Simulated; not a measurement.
# TlHgBr2: what a guessed cell relaxes into, part 3 of 4

The task: take a trial cell of TlHgBr2 to zero force and stress.

DFT PBE, scalar-relativistic, plane waves, PAW. Earlier steps stand in the parts before.

## Step 4: Final relaxation

The end of the coarse run is made exact in the group found at a tolerance of 0.06 Å and reduced to its primitive cell.

input.yaml

```yaml
crystal:
  lattice:
    - [4.5820054299, 0.0, 0.0]
    - [-2.2910027149, 3.9681331026, 0.0]
    - [0.0, 0.0, 15.483491711]
  atoms:
    - { symbol: Tl, position: [0.0, 0.0, 0.25] }
    - { symbol: Tl, position: [0.0, 0.0, 0.75] }
    - { symbol: Hg, position: [0.0, 0.0, 0.0] }
    - { symbol: Hg, position: [0.0, 0.0, 0.5] }
    - { symbol: Br, position: [0.3333333333, 0.6666666667, 0.1150241299] }
    - { symbol: Br, position: [0.6666666667, 0.3333333333, 0.8849758701] }
    - { symbol: Br, position: [0.6666666667, 0.3333333333, 0.6150241299] }
    - { symbol: Br, position: [0.3333333333, 0.6666666667, 0.3849758701] }
basis:
  ecutwfc: 420
kpoints:
  mp_grid: { grid: [12, 12, 4] }
hamiltonian:
  xc: pbe
scf:
  occupations: { method: gaussian, width: 0.1 }
output:
  forces: true
  stress: true
  eigenvalues: true
relax:
  adjacent_minimum: "off"
  f_tol: 0.01
  max_steps: 80
  cell: { stress_tol: 0.05 }
```

Run with:

```sh
> dft run input.yaml --threads 1 --pin off --max-ram 2560MiB --backend cpu --events-out ev --progress --plain --runs-dir out
```

The program printed:

```text
Warning: RAYON_NUM_THREADS=1 ignored (pool sized by the plan → 1); use --threads N
Engine: dft, x86_64-unknown-linux-gnu
Pseudopotentials: kind: paw
Pseudopotential: Tl, paw, valence charge 13, recommended cutoff 420 eV (normal), Tl.paw
Pseudopotential: Hg, paw, valence charge 20, recommended cutoff 420 eV (normal), Hg.paw
Pseudopotential: Br, paw, valence charge 7, recommended cutoff 420 eV (normal), Br.paw
Functional definition: PBE
  parameter kappa = 0.804
  parameter beta = 0.06672455060314922
  exchange = pbe_x(kappa = kappa, mu = beta*pi^2/3)
  correlation = pbe_c(beta = beta)
Crystal: 8 atoms, lattice volume = 281.521 Å³
Basis set: ecut = 420 eV, 5529 PW (Γ), exchange–correlation on 64×64×216 points (8 copies of the dense FFT grid, shifted against one another)
Bands: 57, of which v1, the nominal top of the filled ones, is band 47 counted from 1 (46 counted from 0)
Symmetry: 24 space group operations
Space group: P63/mmc (ITA 194), of the structure as read, at distance tolerance 6.6e-5 Å
k-points: 57 of 576
Non-local potential: Tl, projectors of the file, l = 0: 2, l = 1: 2, l = 2: 2, l = 3: 1
Non-local potential: Hg, projectors of the file, l = 0: 3, l = 1: 2, l = 2: 2, l = 3: 1
Non-local potential: Br, projectors of the file, l = 0: 2, l = 1: 2, l = 2: 2
PAW form: soft (Blöchl's): semilocal exchange-correlation on the pseudo side does not see the compensation charge
PAW one-centre angular grid: Tl, 590 points (default); XC on 64 Gauss nodes
PAW one-centre angular grid: Hg, 590 points (default); XC on 64 Gauss nodes
PAW one-centre angular grid: Br, 110 points (default); XC on 64 Gauss nodes
Initial density: superposition of atomic densities (neutral atoms: chi_scale 0, normalization atom), corrected by the library's trained network
Initial wavefunctions: pseudopotential atomic-orbital guess
Functional: x = pbe(κ = 0.804, μ = 0.2195149727645171), c = pbe(β = 0.06672455060314922)
SCF iter   1: F=—  HF=-61651.445428 eV  |F-HF|=—  |Δ(HF+E_count)|=         —  Δρ=1.38e-3  dr2=1.58e-2  ethr=1.77e-3  ⟨swp⟩=6.7  Hψ=12665  notcnv=0  defer=78
preconditioner: auto → LDOS  [metal: Δε(μ)=0.017 eV  Ē_g=10.478 eV  σ=0.100 eV  W_gap=0.09  n_scr=64 (ndim 8)  ℏωp=19.5 eV  f_vac=0.101  D(μ)=8.48/eV (n_scr^D=64)  β→1.0]
SCF iter   2: F=—  HF=-61651.444990 eV  |F-HF|=—  |Δ(HF+E_count)|=   4.38e-4  Δρ=8.00e-4  dr2=4.47e-3  ethr=1.68e-5  ⟨swp⟩=2.0  Hψ=5767  notcnv=0  defer=124
SCF iter   3: F=—  HF=-61651.444597 eV  |F-HF|=—  |Δ(HF+E_count)|=   3.93e-4  Δρ=6.00e-4  dr2=2.10e-3  ethr=4.75e-6  ⟨swp⟩=2.4  Hψ=4467  notcnv=0  defer=124
SCF iter   4: F=—  HF=-61651.444192 eV  |F-HF|=—  |Δ(HF+E_count)|=   4.05e-4  Δρ=3.33e-4  dr2=6.94e-4  ethr=2.24e-6  ⟨swp⟩=2.1  Hψ=4808  notcnv=0  defer=124
SCF iter   5: F=—  HF=-61651.444012 eV  |F-HF|=—  |Δ(HF+E_count)|=   1.80e-4  Δρ=9.10e-5  dr2=5.41e-5  ethr=7.38e-7  ⟨swp⟩=2.0  Hψ=5089  notcnv=0  defer=124
SCF iter   6: F=—  HF=-61651.444325 eV  |F-HF|=—  |Δ(HF+E_count)|=   3.13e-4  Δρ=1.49e-5  dr2=6.14e-7  ethr=5.75e-8  ⟨swp⟩=2.2  Hψ=4413  notcnv=0  defer=124
SCF iter   7: F=—  HF=-61651.444326 eV  |F-HF|=—  |Δ(HF+E_count)|=   3.75e-7  Δρ=1.05e-5  dr2=2.94e-7  ethr=1.06e-10  ⟨swp⟩=12.4  Hψ=17435  notcnv=0
SCF iter   8: F=-61651.444325 eV  HF=-61651.444325 eV  |F-HF|=8.19e-9  |Δ(HF+E_count)|=   1.05e-7  Δρ=1.29e-6  dr2=3.43e-9  ethr=1.06e-10  ⟨swp⟩=3.0  Hψ=13246  notcnv=0
SCF 1 converged in 8 iterations: F = -61651.444325 eV  dr2 = 3.43e-9
relax step   1: F+E_penalty+E_count = -61651.44432546 eV  Δ(F+E_penalty+E_count) = +0.000e0 eV  max|allowed force component| = 1.709e-2 eV/Å  Δτ_max = 0.0000 Å  P = -0.111 GPa  Ω = 281.521 Å³  (8 SCF iters, dr2 threshold 1.00e-7 eV, accepted)
Crystal: 8 atoms, lattice volume = 280.231 Å³
Basis set: ecut = 420 eV, 5505 PW (Γ), exchange–correlation on 64×64×216 points (8 copies of the dense FFT grid, shifted against one another)
Initial density: handed on by an earlier stage of this run
Initial wavefunctions: those handed on with the density
iter 1 solved again at ethr=6.35e-7 eV; its pass at ethr=3.10e-3 eV (dr2=5.97e-4 eV) is discarded
SCF iter   1: F=—  HF=-61651.446122 eV  |F-HF|=—  |Δ(HF+E_count)|=         —  Δρ=2.06e-4  dr2=2.15e-4  ethr=6.35e-7  ⟨swp⟩=3.0  Hψ=15548  notcnv=0
preconditioner: auto → LDOS  [metal: Δε(μ)=0.004 eV  Ē_g=10.502 eV  σ=0.100 eV  W_gap=0.02  n_scr=64 (ndim 8)  ℏωp=19.6 eV  f_vac=0.097  D(μ)=8.74/eV (n_scr^D=64)  β→1.0]
SCF iter   2: F=—  HF=-61651.446068 eV  |F-HF|=—  |Δ(HF+E_count)|=   5.40e-5  Δρ=8.01e-5  dr2=2.78e-5  ethr=2.29e-7  ⟨swp⟩=2.0  Hψ=4197  notcnv=0
SCF iter   3: F=—  HF=-61651.446379 eV  |F-HF|=—  |Δ(HF+E_count)|=   3.11e-4  Δρ=4.47e-5  dr2=1.60e-5  ethr=2.96e-8  ⟨swp⟩=2.1  Hψ=4431  notcnv=0
SCF iter   4: F=—  HF=-61651.446377 eV  |F-HF|=—  |Δ(HF+E_count)|=   2.44e-6  Δρ=2.71e-5  dr2=5.51e-6  ethr=1.70e-8  ⟨swp⟩=2.0  Hψ=3959  notcnv=0
SCF iter   5: F=—  HF=-61651.446376 eV  |F-HF|=—  |Δ(HF+E_count)|=   1.17e-6  Δρ=1.28e-5  dr2=1.40e-6  ethr=5.86e-9  ⟨swp⟩=2.8  Hψ=4800  notcnv=0
SCF iter   6: F=—  HF=-61651.446375 eV  |F-HF|=—  |Δ(HF+E_count)|=   3.15e-7  Δρ=7.46e-6  dr2=1.55e-7  ethr=1.49e-9  ⟨swp⟩=2.2  Hψ=4789  notcnv=0
SCF iter   7: F=-61651.446375 eV  HF=-61651.446375 eV  |F-HF|=1.06e-9  |Δ(HF+E_count)|=   5.00e-8  Δρ=1.08e-6  dr2=1.82e-9  ethr=7.39e-11  ⟨swp⟩=5.0  Hψ=11686  notcnv=0
SCF 2 converged in 7 iterations: F = -61651.446375 eV  dr2 = 1.82e-9
relax step   2: F+E_penalty+E_count = -61651.44637540 eV  Δ(F+E_penalty+E_count) = -2.050e-3 eV  max|allowed force component| = 8.905e-3 eV/Å  Δτ_max = 0.0065 Å  P = -0.041 GPa  Ω = 280.231 Å³  energy of the carried Pulay correction = +1.808e-4 eV  (7 SCF iters, dr2 threshold 6.94e-8 eV, accepted)
Crystal: 8 atoms, lattice volume = 278.215 Å³
Basis set: ecut = 420 eV, 5375 PW (Γ), exchange–correlation on 64×64×216 points (8 copies of the dense FFT grid, shifted against one another)
iter 1 solved again at ethr=7.20e-7 eV; its pass at ethr=3.10e-3 eV (dr2=6.77e-4 eV) is discarded
SCF iter   1: F=—  HF=-61651.448771 eV  |F-HF|=—  |Δ(HF+E_count)|=         —  Δρ=4.52e-4  dr2=6.77e-4  ethr=7.20e-7  ⟨swp⟩=3.6  Hψ=17743  notcnv=0
preconditioner: auto → LDOS  [metal: Δε(μ)=0.030 eV  Ē_g=10.511 eV  σ=0.100 eV  W_gap=0.17  n_scr=64 (ndim 8)  ℏωp=19.7 eV  f_vac=0.091  D(μ)=9.00/eV (n_scr^D=66)  β→1.0]
SCF iter   2: F=—  HF=-61651.448610 eV  |F-HF|=—  |Δ(HF+E_count)|=   1.61e-4  Δρ=1.58e-4  dr2=1.02e-4  ethr=7.20e-7  ⟨swp⟩=2.4  Hψ=4855  notcnv=0
SCF iter   3: F=—  HF=-61651.448599 eV  |F-HF|=—  |Δ(HF+E_count)|=   1.04e-5  Δρ=9.00e-5  dr2=6.34e-5  ethr=1.09e-7  ⟨swp⟩=2.2  Hψ=4695  notcnv=0
SCF iter   4: F=—  HF=-61651.448607 eV  |F-HF|=—  |Δ(HF+E_count)|=   7.18e-6  Δρ=5.65e-5  dr2=2.30e-5  ethr=6.74e-8  ⟨swp⟩=2.0  Hψ=3936  notcnv=0
SCF iter   5: F=—  HF=-61651.448604 eV  |F-HF|=—  |Δ(HF+E_count)|=   2.58e-6  Δρ=2.70e-5  dr2=6.46e-6  ethr=2.44e-8  ⟨swp⟩=2.4  Hψ=4576  notcnv=0
SCF iter   6: F=—  HF=-61651.448905 eV  |F-HF|=—  |Δ(HF+E_count)|=   3.01e-4  Δρ=7.32e-6  dr2=1.53e-7  ethr=6.87e-9  ⟨swp⟩=2.0  Hψ=4125  notcnv=0
SCF iter   7: F=—  HF=-61651.448905 eV  |F-HF|=—  |Δ(HF+E_count)|=   2.61e-8  Δρ=3.30e-6  dr2=2.42e-8  ethr=1.63e-10  ⟨swp⟩=3.0  Hψ=6349  notcnv=0
SCF iter   8: F=-61651.448905 eV  HF=-61651.448905 eV  |F-HF|=1.02e-10  |Δ(HF+E_count)|=   6.40e-9  Δρ=4.87e-7  dr2=5.40e-10  ethr=2.31e-11  ⟨swp⟩=4.7  Hψ=10957  notcnv=0
SCF 3 converged in 8 iterations: F = -61651.448905 eV  dr2 = 5.40e-10
relax step   3: F+E_penalty+E_count = -61651.44890502 eV  Δ(F+E_penalty+E_count) = -2.530e-3 eV  max|allowed force component| = 7.684e-4 eV/Å  Δτ_max = 0.0125 Å  P = +0.050 GPa  Ω = 278.215 Å³  energy of the carried Pulay correction = +4.660e-4 eV  (8 SCF iters, dr2 threshold 2.17e-8 eV, accepted)
Crystal: 8 atoms, lattice volume = 278.300 Å³
Basis set: ecut = 420 eV, 5363 PW (Γ), exchange–correlation on 64×64×216 points (8 copies of the dense FFT grid, shifted against one another)
iter 1 solved again at ethr=3.35e-7 eV; its pass at ethr=3.10e-3 eV (dr2=3.15e-4 eV) is discarded
SCF iter   1: F=—  HF=-61651.448907 eV  |F-HF|=—  |Δ(HF+E_count)|=         —  Δρ=1.28e-4  dr2=4.76e-5  ethr=3.35e-7  ⟨swp⟩=3.0  Hψ=15430  notcnv=0
preconditioner: auto → LDOS  [metal: Δε(μ)=0.026 eV  Ē_g=10.507 eV  σ=0.100 eV  W_gap=0.15  n_scr=64 (ndim 8)  ℏωp=19.7 eV  f_vac=0.091  D(μ)=9.13/eV (n_scr^D=66)  β→1.0]
SCF iter   2: F=—  HF=-61651.448909 eV  |F-HF|=—  |Δ(HF+E_count)|=   1.86e-6  Δρ=3.77e-5  dr2=4.90e-6  ethr=5.06e-8  ⟨swp⟩=2.5  Hψ=5308  notcnv=0
SCF iter   3: F=—  HF=-61651.449214 eV  |F-HF|=—  |Δ(HF+E_count)|=   3.05e-4  Δρ=1.94e-5  dr2=3.37e-6  ethr=5.22e-9  ⟨swp⟩=2.0  Hψ=5485  notcnv=0
SCF iter   4: F=—  HF=-61651.449214 eV  |F-HF|=—  |Δ(HF+E_count)|=   4.27e-7  Δρ=1.36e-5  dr2=1.25e-6  ethr=3.58e-9  ⟨swp⟩=2.5  Hψ=4375  notcnv=0
SCF iter   5: F=—  HF=-61651.449213 eV  |F-HF|=—  |Δ(HF+E_count)|=   2.61e-7  Δρ=7.05e-6  dr2=3.88e-7  ethr=1.32e-9  ⟨swp⟩=1.0  Hψ=3249  notcnv=0
SCF iter   6: F=-61651.449213 eV  HF=-61651.449213 eV  |F-HF|=1.52e-8  |Δ(HF+E_count)|=   9.25e-8  Δρ=2.61e-6  dr2=2.08e-8  ethr=2.51e-11  ⟨swp⟩=4.8  Hψ=14788  notcnv=0
SCF 4 converged in 6 iterations: F = -61651.449213 eV  dr2 = 2.08e-8
relax step   4: F+E_penalty+E_count = -61651.44921325 eV  Δ(F+E_penalty+E_count) = -3.082e-4 eV  max|allowed force component| = 3.942e-5 eV/Å  Δτ_max = 0.0025 Å  P = +0.026 GPa  Ω = 278.300 Å³  energy of the carried Pulay correction = +4.540e-4 eV  (6 SCF iters, dr2 threshold 2.36e-8 eV, accepted)
Initial wavefunctions: pseudopotential atomic-orbital guess (no wavefunctions were taken with the density)
iter 1 solved again at ethr=1.73e-7 eV; its pass at ethr=3.10e-3 eV (dr2=1.63e-4 eV) is discarded
SCF iter   1: F=—  HF=-61651.447682 eV  |F-HF|=—  |Δ(HF+E_count)|=         —  Δρ=8.83e-5  dr2=7.65e-7  ethr=1.73e-7  ⟨swp⟩=4.6  Hψ=22969  notcnv=0
preconditioner: auto → LDOS  [metal: Δε(μ)=0.027 eV  Ē_g=10.507 eV  σ=0.100 eV  W_gap=0.15  n_scr=64 (ndim 8)  ℏωp=19.7 eV  f_vac=0.091  D(μ)=9.12/eV (n_scr^D=66)  β→1.0]
SCF iter   2: F=—  HF=-61651.448734 eV  |F-HF|=—  |Δ(HF+E_count)|=   1.05e-3  Δρ=4.77e-6  dr2=5.85e-8  ethr=8.14e-10  ⟨swp⟩=3.0  Hψ=6670  notcnv=0
SCF iter   3: F=—  HF=-61651.448734 eV  |F-HF|=—  |Δ(HF+E_count)|=   8.35e-9  Δρ=2.82e-6  dr2=2.64e-8  ethr=6.22e-11  ⟨swp⟩=2.2  Hψ=5869  notcnv=0
SCF iter   4: F=—  HF=-61651.448734 eV  |F-HF|=—  |Δ(HF+E_count)|=   1.10e-9  Δρ=9.88e-7  dr2=6.71e-9  ethr=2.80e-11  ⟨swp⟩=2.0  Hψ=4510  notcnv=0
SCF iter   5: F=—  HF=-61651.448734 eV  |F-HF|=—  |Δ(HF+E_count)|=   1.14e-9  Δρ=6.62e-7  dr2=2.94e-9  ethr=7.14e-12  ⟨swp⟩=1.0  Hψ=3249  notcnv=0
SCF iter   6: F=—  HF=-61651.448734 eV  |F-HF|=—  |Δ(HF+E_count)|=  3.42e-10  Δρ=3.05e-7  dr2=3.95e-10  ethr=3.13e-12  ⟨swp⟩=2.0  Hψ=4689  notcnv=0
SCF iter   7: F=-61651.448734 eV  HF=-61651.448734 eV  |F-HF|=2.18e-11  |Δ(HF+E_count)|=  7.28e-11  Δρ=1.09e-7  dr2=6.07e-11  ethr=1.00e-12  ⟨swp⟩=3.7  Hψ=14479  notcnv=0
SCF 5 converged in 7 iterations: F = -61651.448734 eV  dr2 = 6.07e-11
relax step   5: F+E_penalty+E_count = -61651.44873436 eV  Δ(F+E_penalty+E_count) = +4.789e-4 eV  max|allowed force component| = 5.425e-5 eV/Å  Δτ_max = 0.0000 Å  P = +0.026 GPa  Ω = 278.300 Å³  stress off target by 3.82e-2 GPa  SCF on the basis re-selected at this cell (its energy is not comparable with the rows above)  (7 SCF iters)
basis re-selected at this cell: Δ(F+E_penalty+E_count) = +4.789e-4 eV, ΔP = +0.000 GPa vs the last step (what re-selecting the basis moved, of the pressure what is left beyond the Pulay correction that the steps carried, after the strain that the cell walked since its last selection, with what the two solves' SCF thresholds leave and, on support functions, any second-order correction that the steps lacked; it is no measure of the basis error at this ecutwfc). This SCF's stress stands 3.82e-2 GPa from its target on what of the cell is left free (relax.cell.stress_tol is 5.00e-2 GPa) and its largest allowed force component is 5.42e-5 eV/Å (relax.f_tol is 1.00e-2 eV/Å): within both
SCF converged after 7 iterations
Free energy (F): -61651.448734 eV
Harris-Foulkes:  -61651.448734 eV  (|F-HF|=2.18e-11)
Internal energy: -61651.403132 eV  (E = F + TS)
E sigma→0 (E₀):  -61651.425933 eV
Entropy (-TS):   -0.045602 eV (-5.700 meV/atom)
Fermi energy:    5.139302 eV
--- Per-component energies (eV) ---
  E_band       = -1247.909978
  E_kinetic    = 2399.427945
  E_local      = -10746.297343  (includes V_loc(G=0)·N_el)
  E_nonlocal   = 1064.653050
  E_hartree    = 4361.552280
  E_xc         = -1955.151142
  E_vxc        = -1215.280933  (∫ρ·V_xc dr)
  E_paw        = -49202.799048  (= ΣΔE_a)
  E_vpaw       = -1473.518537  (= ΣTr[D̂ρ^β])
  E_aug_tail   = 0.001931  (compensation charges beyond the density's cutoff)
  E_ewald      = -7572.790805
  E_smearing   = -0.045602  (= −TS)
  E_closure    = 0.000000  (closes the sum)
  Σ components = -61651.448734   (vs F -61651.448734, Δ=0.00e0)
--- Forces (eV/Å), atoms counted from 1 ---
  atom   1  Tl    -0.00000000    -0.00000000     0.00000000
  atom   2  Tl     0.00000000     0.00000000     0.00000000
  atom   3  Hg    -0.00000000    -0.00000000    -0.00000000
  atom   4  Hg    -0.00000000    -0.00000000     0.00000000
  atom   5  Br     0.00000000     0.00000000    -0.00005425
  atom   6  Br    -0.00000000    -0.00000000     0.00005425
  atom   7  Br    -0.00000000    -0.00000000    -0.00005425
  atom   8  Br     0.00000000     0.00000000     0.00005425
  max |Σ_I F_I| component: 9.25e-17 eV/Å
--- Stress (GPa, compression-positive) ---
        0.020182       0.000000       0.000000
        0.000000       0.020182       0.000000
        0.000000       0.000000       0.038217
  P = ⅓ Tr σ = 0.0262 GPa (0.262 kbar)
--- Band table (eV; the first three rows and the last of 57) ---
  k-point 0: bands = ["-108.5169", "-108.5169", "-56.9993", "-56.9992", "-56.9807", "-56.9807", "-56.9806", "-56.9806", "-9.5147", "-9.4360", "-9.4167", "-9.3339", "-5.7095", "-5.7095", "-5.7095", "-5.7095", "-5.6875", "-5.6858", "-5.6640", "-5.6640", "-5.6638", "-5.6638", "-0.9839", "-0.6200", "-0.6200", "-0.6165", "-0.6165", "-0.5820", "-0.5673", "-0.4193", "-0.4193", "-0.4184", "-0.4184", "-0.2113", "1.0732", "1.4223", "2.8178", "2.8837", "2.8837", "2.9990", "2.9990", "3.1734", "3.1734", "3.2875", "3.2875", "3.5866", "4.5267", "5.6776", "7.0446", "9.2590", "9.3713", "9.6787", "9.6787", "9.7027", "9.7027", "11.1652", "11.1652"]
  k-point 1: bands = ["-108.5169", "-108.5169", "-56.9993", "-56.9993", "-56.9807", "-56.9807", "-56.9807", "-56.9807", "-9.5082", "-9.4618", "-9.3904", "-9.3410", "-5.7095", "-5.7095", "-5.7095", "-5.7095", "-5.6873", "-5.6861", "-5.6640", "-5.6640", "-5.6638", "-5.6638", "-0.9528", "-0.7307", "-0.6195", "-0.6195", "-0.6170", "-0.6170", "-0.4243", "-0.4191", "-0.4191", "-0.4185", "-0.4185", "-0.2348", "1.1143", "1.3577", "2.8962", "2.8962", "2.9196", "2.9745", "2.9745", "3.1977", "3.1977", "3.2752", "3.2752", "3.4399", "4.7029", "5.4669", "7.3156", "8.5786", "9.6823", "9.6823", "9.6992", "9.6992", "10.0705", "11.1826", "11.1826"]
  k-point 2: bands = ["-108.5169", "-108.5169", "-56.9993", "-56.9993", "-56.9807", "-56.9807", "-56.9807", "-56.9807", "-9.4896", "-9.4896", "-9.3611", "-9.3611", "-5.7095", "-5.7095", "-5.7095", "-5.7095", "-5.6867", "-5.6867", "-5.6639", "-5.6639", "-5.6639", "-5.6639", "-0.8640", "-0.8640", "-0.6182", "-0.6182", "-0.6182", "-0.6182", "-0.4188", "-0.4188", "-0.4188", "-0.4188", "-0.3065", "-0.3065", "1.2250", "1.2250", "2.9304", "2.9304", "2.9304", "2.9304", "3.1634", "3.1634", "3.2414", "3.2414", "3.2414", "3.2414", "5.0713", "5.0713", "7.8926", "7.8926", "9.6909", "9.6909", "9.6909", "9.6909", "10.8257", "10.8257", "11.2281"]
  k-point 56: bands = ["-108.5169", "-108.5169", "-56.9993", "-56.9993", "-56.9807", "-56.9807", "-56.9807", "-56.9807", "-9.3340", "-9.3340", "-9.2953", "-9.2953", "-5.6878", "-5.6878", "-5.6791", "-5.6791", "-5.6710", "-5.6710", "-5.6579", "-5.6579", "-5.6368", "-5.6368", "-0.6378", "-0.6378", "-0.5698", "-0.5698", "-0.5698", "-0.5698", "-0.4255", "-0.4255", "-0.4187", "-0.4187", "-0.1442", "-0.1442", "1.2166", "1.2166", "1.9443", "1.9443", "1.9886", "1.9886", "2.7387", "2.7387", "2.9407", "2.9407", "3.0516", "3.0516", "5.4278", "5.4278", "7.4942", "7.4942", "8.4140", "8.4140", "9.2263", "9.2263", "10.4401", "10.4401", "10.8784"]
--- Relaxed structure (4 steps of the walk, 4 accepted, 1 SCFs on fresh bases) ---
  F+E_penalty+E_count = -61651.44873436 eV   max|allowed force component| = 5.425e-5 eV/Å   (the final SCF, on the basis selected at the relaxed cell)
  cell:  # Å, volume = 278.2996 Å³
    - [4.52446237475216, -2.8504985117926875e-11, 0.0]
    - [-2.262231187351394, 3.918299355016492, 0.0]
    - [0.0, 0.0, 15.698131431089593]
  atoms:
    - { symbol: Tl, position: [2.6527406022552973e-34, -1.0841991736997627e-33, 0.24999999999999997] }
    - { symbol: Tl, position: [-3.2356394419463375e-34, 7.92484124398394e-34, 0.7499999999999999] }
    - { symbol: Hg, position: [1.7660983520400267e-34, -2.247267580823721e-34, 1.0503465814321946e-20] }
    - { symbol: Hg, position: [1.589174209924015e-34, -1.6203582894330293e-34, 0.49999999999999994] }
    - { symbol: Br, position: [0.3333333333333332, 0.6666666666666666, 0.1164104495660807] }
    - { symbol: Br, position: [0.6666666666666667, 0.33333333333333326, 0.8835895504339193] }
    - { symbol: Br, position: [0.6666666666666667, 0.33333333333333326, 0.6164104495660806] }
    - { symbol: Br, position: [0.3333333333333332, 0.6666666666666666, 0.38358955043391935] }
```

It took 3.1 min on 1 thread of AMD EPYC 7B13 (Zen 3), shared host; peak memory 0.99 GiB.

Step by step:

| step | E - E(step 1) (eV/cell) | largest force component (eV/Å) | pressure (GPa) | volume (Å³) |
| --- | --- | --- | --- | --- |
| 1 | 0.0000 | 0.0171 | -0.11 | 281.52 |
| 2 | -0.0021 | 0.0089 | -0.04 | 280.23 |
| 3 | -0.0046 | 0.0008 | 0.05 | 278.21 |
| 4 | -0.0049 | 0.0000 | 0.03 | 278.30 |
| 5 | -0.0044 | 0.0001 | 0.03 | 278.30 |

Step 1 is the start. Step 5 repeats the geometry before it on a plane-wave basis chosen anew for that cell, so its energy need not be comparable with the rows above.

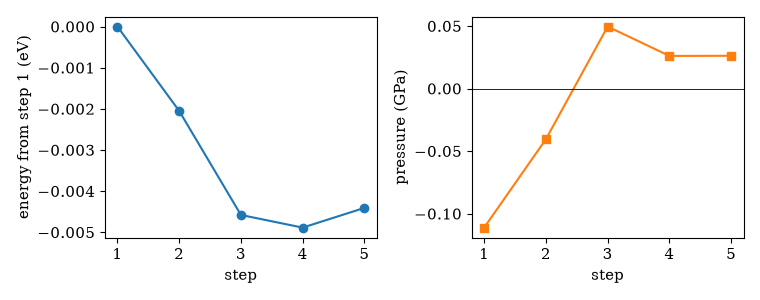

Energy and pressure along the relaxation.

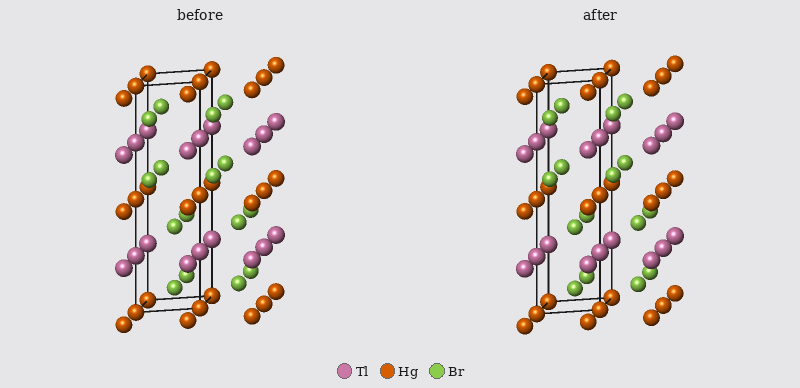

Before and after, at one scale.

|  | before | after | change |
| --- | --- | --- | --- |
| a (Å) | 4.582 | 4.524 | -1.3 % |
| b (Å) | 4.582 | 4.524 | -1.3 % |
| c (Å) | 15.483 | 15.698 | +1.4 % |
| volume (Å³/atom) | 35.19 | 34.79 | -1.1 % |
| shortest distance (Å) | 3.189 | 3.188 | 0.0 % |
| space group (0.01 Å) | P6_3/mmc | P6_3/mmc | same |

The run keeps the 24 symmetry operations of the start, so it could not have lowered the symmetry.

(Part 3 of 4 ends here.)
